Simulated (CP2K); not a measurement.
**C2H7NSi2 (SMILES CC1=N[SiH2][SiH2]1) at GFN1-xTB**

Aim: the energy change on altering one bond length of C2H7NSi2 at GFN1-xTB, from 2 runs. 

The calculation is run with CP2K 2026.2.

3 further runs of the same task are left out: 1 that didn't finish, 2 set aside as unsound or not needed.

**1. The system as given**

C2H7NSi2 has 12 atoms, charge 0, and is taken as a singlet. SMILES: `CC1=N[SiH2][SiH2]1`. The shape comes from a force field and isn't a relaxed structure.

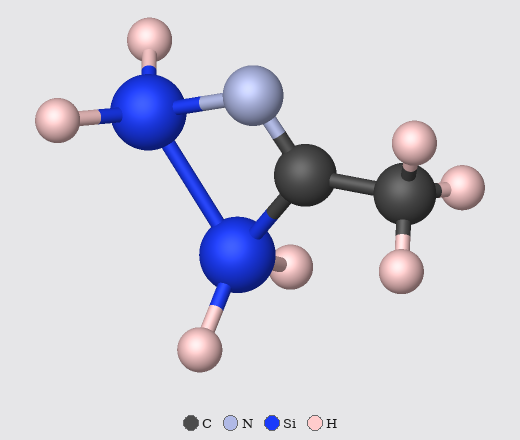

Viewed from a chosen angle; carbon dark grey, nitrogen light blue, silicon blue, hydrogen pink.

**2. Energy and forces at GFN1-xTB**

run.inp reads:

```
&FORCE_EVAL
   METHOD QUICKSTEP
   &DFT
      &QS
         METHOD XTB
         EPS_DEFAULT 1.0E-10
         &XTB
            GFN_TYPE 1
            CHECK_ATOMIC_CHARGES F
         &END XTB
      &END QS
      &POISSON
         PERIODIC NONE
         POISSON_SOLVER ANALYTIC
      &END POISSON
      &SCF
         SCF_GUESS ATOMIC
         EPS_SCF 1.0E-07
         MAX_SCF 100
         ADDED_MOS 2
         &DIAGONALIZATION
            ALGORITHM STANDARD
         &END DIAGONALIZATION
         &MIXING
            METHOD DIRECT_P_MIXING
            ALPHA 0.4
         &END MIXING
         &SMEAR ON
            METHOD FERMI_DIRAC
            ELECTRONIC_TEMPERATURE [K] 300
         &END SMEAR
      &END SCF
      &PRINT
         &MOMENTS
            PERIODIC F
            REFERENCE COM
            MAX_MOMENT 1
         &END MOMENTS
         &MO ON
            ENERGIES T
            OCCUPATION_NUMBERS T
            NDIGITS 6
            &EACH
               QS_SCF 0
            &END EACH
            ADD_LAST NUMERIC
         &END MO
         &HIRSHFELD OFF
         &END HIRSHFELD
      &END PRINT
   &END DFT
   &SUBSYS
      &CELL
         ABC 17 16.6 16.4
         PERIODIC NONE
      &END CELL
      &COORD
         C      7.032350     6.971350     9.408200
         C      7.914450     7.783650     8.539900
         N      8.777450     8.631450     8.960200
         Si     9.626650     9.153750     7.467200
         Si     8.078350     7.701750     6.702200
         H      7.321450     5.994050     9.461300
         H      6.981350     7.446050    10.406400
         H      6.015150     7.054050     8.964800
         H      9.296150    10.605950     7.295700
         H     10.984850     8.744150     7.480800
         H      6.878050     8.224150     5.993600
         H      8.571650     6.400350     6.211800
      &END COORD
   &END SUBSYS
   &PRINT
      &FORCES ON
      &END FORCES
   &END PRINT
&END FORCE_EVAL
&GLOBAL
   PROJECT run
   RUN_TYPE ENERGY_FORCE
   PRINT_LEVEL MEDIUM
&END GLOBAL
```

Launch:

```console
$ OMP_NUM_THREADS=1 cp2k.psmp run.inp > run.out
```

The log of the run:

```text
CP2K| version string:                                       CP2K version 2026.2
 CP2K| Input file name                                                   run.inp

 GLOBAL| Basis set file name                                           BASIS_SET
 GLOBAL| Potential file name                                           POTENTIAL
 GLOBAL| Coordinate file name                                      __STD_INPUT__
 GLOBAL| Method name                                                        CP2K
 GLOBAL| Project name                                                        run
 GLOBAL| Run type                                                   ENERGY_FORCE
 GLOBAL| FFT library                                                       FFTW3
 GLOBAL| Diagonalization library                                       ScaLAPACK
 GLOBAL| Global print level                                               MEDIUM
 GLOBAL| Total number of message passing processes                             1
 GLOBAL| Number of threads for this process                                    1
 GLOBAL| CPU model name                                                  UNKNOWN

 CELL| Volume [angstrom^3]:                                          4628.080000
 CELL| Vector a [angstrom]:      17.000     0.000     0.000   |a| =    17.000000
 CELL| Vector b [angstrom]:       0.000    16.600     0.000   |b| =    16.600000
 CELL| Vector c [angstrom]:       0.000     0.000    16.400   |c| =    16.400000
 CELL| Angle (b,c), alpha [degree]:                                    90.000000
 CELL| Angle (a,c), beta  [degree]:                                    90.000000
 CELL| Angle (a,b), gamma [degree]:                                    90.000000
 CELL| Numerically orthorhombic:                                             YES
 CELL| Periodicity                                                          NONE

 GENERATE|  Preliminary Number of Bonds generated:                             0
 GENERATE|  Achieved consistency in connectivity generation.

 xTB| Parameter file                                             xTB1_parameters
 xTB| Basis expansion STO-NG                                                   6
 xTB| Basis expansion STO-NG for Hydrogen                                      4
 xTB| Repulsive pair potential accuracy                               0.1000E-09
 xTB| Repulsive enhancement factor                                      0.000000
 xTB| Halogen interaction potential                                            T
 xTB| Halogen interaction potential cutoff radius                         20.000
 xTB| Nonbonded interactions                                                   F
 xTB| vdW potential type:                                              DFTD3(BJ)
 xTB| D3 Dispersion: Parameter                                         dftd3.dat
 xTB| Huckel constants ks kp kd                        1.850     2.250     2.000
 xTB| Huckel constants ksp k2sh                                  2.080     2.850
 xTB| Mataga-Nishimoto exponent                                            2.000
 xTB| Repulsion potential exponent                                         1.500
 xTB| Coordination number scaling kcn(s) kcn(p) kc     0.006    -0.003    -0.005
 xTB| Electronegativity scaling                                           -0.007
 xTB| Halogen potential scaling kxr kx2                          1.300     0.440
 xTB| SCC mixer:                                                       AUTO
 xTB| tblite accuracy:                                                 1.000E+00
 xTB| tblite SCC mixer damping:                                            0.400
 xTB| tblite SCC mixer iterations:                                           250
 xTB| tblite SCC mixer memory:                                               250
 xTB| tblite SCC mixer solver:                                         GVD
 xTB| tblite SCC mixer omega0:                                         1.000E-02
 xTB| tblite SCC mixer min weight:                                     1.000E+00
 xTB| tblite SCC mixer max weight:                                     1.000E+05
 xTB| tblite SCC mixer weight factor:                                  1.000E-02

 vdW POTENTIAL|                                                   Pair Potential
 vdW POTENTIAL|          DFT-D3 (Version 3.1)
 vdW POTENTIAL|          Potential Form: S. Grimme et al, JCP 132: 154104 (2010)
 vdW POTENTIAL|          BJ Damping: S. Grimme et al, JCC 32: 1456 (2011)
 vdW POTENTIAL|          Cutoff Radius [Bohr]:                             15.00
 vdW POTENTIAL|          s6 Scaling Factor:                               1.0000
 vdW POTENTIAL|          a1 Damping Factor:                               0.6300
 vdW POTENTIAL|          s8 Scaling Factor:                               2.4000
 vdW POTENTIAL|          a2 Damping Factor:                               5.0000
 vdW POTENTIAL|          Cutoff for CN calculation:                   0.1000E-05

 ATOMIC KIND INFORMATION

  1. Atomic kind: C                                     Number of atoms:       2

     Orbital Basis Set                                             Carbon_STO-6G

       Number of orbital shell sets:                                           2
       Number of orbital shells:                                               2
       Number of primitive Cartesian functions:                               12
       Number of Cartesian basis functions:                                    4
       Number of spherical basis functions:                                    4
       Norm type:                                                              2

[... 111 lines left out ...]
 Number of electrons:                                                         28
 Number of occupied orbitals:                                                 14
 Number of molecular orbitals:                                                16

 Number of orbital functions:                                                 44
 Number of independent orbital functions:                                     44

 SCF WAVEFUNCTION OPTIMIZATION

  Step     Update method      Time    Convergence         Total energy    Change
  ------------------------------------------------------------------------------

 *** WARNING in qs_mo_occupation.F:754 :: Fermi-Dirac smearing includes ***
 *** the last MO => Add more MOs for proper smearing.                   ***

     1 P_Mix/Diag. 0.40E+00    0.0     1.36337162       -14.6947338346 -1.47E+01
     2 P_Mix/Diag. 0.40E+00    0.0     0.62780664       -14.6058366263  8.89E-02
     3 P_Mix/Diag. 0.40E+00    0.0     0.27880845       -14.6913402922 -8.55E-02
     4 P_Mix/Diag. 0.40E+00    0.0     0.12379628       -14.7470007823 -5.57E-02
     5 P_Mix/Diag. 0.40E+00    0.0     0.08801886       -14.7817157411 -3.47E-02
     6 DIIS/Diag.  0.24E-01    0.0     0.03418218       -14.8029024196 -2.12E-02
     7 DIIS/Diag.  0.99E-03    0.0     0.00132543       -14.8350919921 -3.22E-02
     8 DIIS/Diag.  0.16E-02    0.0     0.00112744       -14.8350915360  4.56E-07
     9 DIIS/Diag.  0.69E-03    0.0     0.00044955       -14.8350934303 -1.89E-06
    10 DIIS/Diag.  0.19E-03    0.0     0.00009748       -14.8350937324 -3.02E-07
    11 DIIS/Diag.  0.90E-05    0.0     0.00000872       -14.8350937540 -2.15E-08
    12 DIIS/Diag.  0.78E-05    0.0     0.00000630       -14.8350937540 -2.24E-11
    13 DIIS/Diag.  0.15E-05    0.0     0.00000181       -14.8350937541 -7.29E-11
    14 DIIS/Diag.  0.47E-06    0.0     0.00000060       -14.8350937541 -3.86E-12
    15 DIIS/Diag.  0.28E-06    0.0     0.00000041       -14.8350937541 -2.52E-13
    16 DIIS/Diag.  0.55E-06    0.0     0.00000027       -14.8350937541  1.46E-13
    17 DIIS/Diag.  0.48E-07    0.0     0.00000003       -14.8350937541 -2.15E-13

  *** SCF run converged in    17 steps ***

  Core Hamiltonian energy:                                    -15.03915816057160
  Repulsive potential energy:                                   0.18700225070313
  Electronic energy:                                            0.02078259553462
  DFTB3 3rd order energy:                                       0.00105147191555
  Dispersion energy:                                           -0.00477191164222
  Correction for halogen bonding:                               0.00000000000000
  Electronic entropic energy:                                  -0.00000000000000
  Fermi energy:                                                -0.33022907650692

  Total energy:                                               -14.83509375406052
  Total energy (extrapolated to T->0):                        -14.83509375406052

 MULLIKEN POPULATION ANALYSIS

  # Atom   Element   Kind        Atomic population                    Net charge
       1     C          1                 4.104705                     -0.104705
       2     C          1                 3.855796                      0.144204
       3     N          2                 5.366190                     -0.366190
[... 8 lines of this table left out ...]
      12     H          4                 1.062581                     -0.062581
 # Total charge                          28.000000                      0.000000

 TB_DIPOLE| Dipole type                                             non-periodic
 TB_DIPOLE| Ref. Point [Bohr]      15.97957120      15.42341631      14.84247027
 TB_DIPOLE| Moment [a.u.]          -0.16067443      -0.31381803      -0.44108387
 TB_DIPOLE| Moment [Debye]         -0.40839364      -0.79764578      -1.12112326
 TB_DIPOLE| Derivative [a.u.]       0.00000000       0.00000000       0.00000000

 MO| EIGENVALUES AND OCCUPATION NUMBERS
 MO|
 MO|  Index      Eigenvalue [a.u.]        Eigenvalue [eV]             Occupation
 MO|      1              -0.738280             -20.089621               2.000000
 MO|      2              -0.651496             -17.728119               2.000000
 MO|      3              -0.648134             -17.636632               2.000000
[... 12 lines of this table left out ...]
 MO|     16              -0.230537              -6.273240               0.000000
 MO| Sum:                                                              28.000000
 MO| E(Fermi):           -0.330229 a.u.         -8.985990 eV
 MO| Band gap:            0.078291 a.u.          2.130410 eV

 ENERGY| Total FORCE_EVAL ( QS ) energy [hartree]            -14.835093754060512

 FORCES| Atomic forces [hartree/bohr]
 FORCES|   Atom     x               y               z               |f|
 FORCES|      1 -3.75670263E-02  6.58654933E-02  1.91300393E-02   7.82016821E-02
 FORCES|      2 -2.18549114E-02 -3.28696961E-02 -2.53478677E-03   3.95534982E-02
 FORCES|      3  2.21775922E-02  1.93759249E-02  1.34824144E-02   3.23890037E-02
[... 9 lines of this table left out ...]
 FORCES| Sum     5.01335085E-16 -5.31259065E-17  8.28330460E-17
 FORCES| Total atomic force                                       5.10901695E-16

 MEMORY| Estimated peak process memory [MiB]                                 153

 -------------------------------------------------------------------------------
 ----                             MULTIGRID INFO                            ----
 -------------------------------------------------------------------------------
 total grid count     :          3422              cutoff [a.u.]            1.00

 -------------------------------------------------------------------------------
 -                                                                             -
 -                                T I M I N G                                  -
 -                                                                             -
 -------------------------------------------------------------------------------
 SUBROUTINE                       CALLS  ASD         SELF TIME        TOTAL TIME
                                MAXIMUM       AVERAGE  MAXIMUM  AVERAGE  MAXIMUM
 CP2K                                 1  1.0    0.007    0.007    0.174    0.174
 qs_init_subsys                       1  2.0    0.002    0.002    0.108    0.108
 qs_dispersion_pairpot_init           1  3.0    0.096    0.096    0.096    0.096
 qs_forces                            1  2.0    0.000    0.000    0.058    0.058
 qs_energies                          1  3.0    0.000    0.000    0.053    0.053
 scf_env_do_scf                       1  4.0    0.000    0.000    0.046    0.046
 scf_env_do_scf_inner_loop           17  5.0    0.001    0.001    0.045    0.045
 qs_scf_new_mos                      17  6.0    0.000    0.000    0.037    0.037
 cp_dbcsr_plus_fm_fm_t               19  7.9    0.000    0.000    0.019    0.019
 calculate_dm_sparse                 18  7.0    0.000    0.000    0.018    0.018
 dbcsr_multiply_generic              19  8.9    0.001    0.001    0.014    0.014
 eigensolver                         18  7.0    0.001    0.001    0.009    0.009
 copy_dbcsr_to_fm                    35  7.4    0.000    0.000    0.008    0.008
 qs_diis_b_step                      16  7.0    0.000    0.000    0.007    0.007
 make_m2s                            38  9.9    0.000    0.000    0.007    0.007
 -------------------------------------------------------------------------------

 -------------------------------------------------------------------------------
```

Run time: 0.58 s. Hardware: 1 thread of Arm Neoverse N1, shared host; peak memory 0.15 GiB.

(Continued in part 2 of 2.)
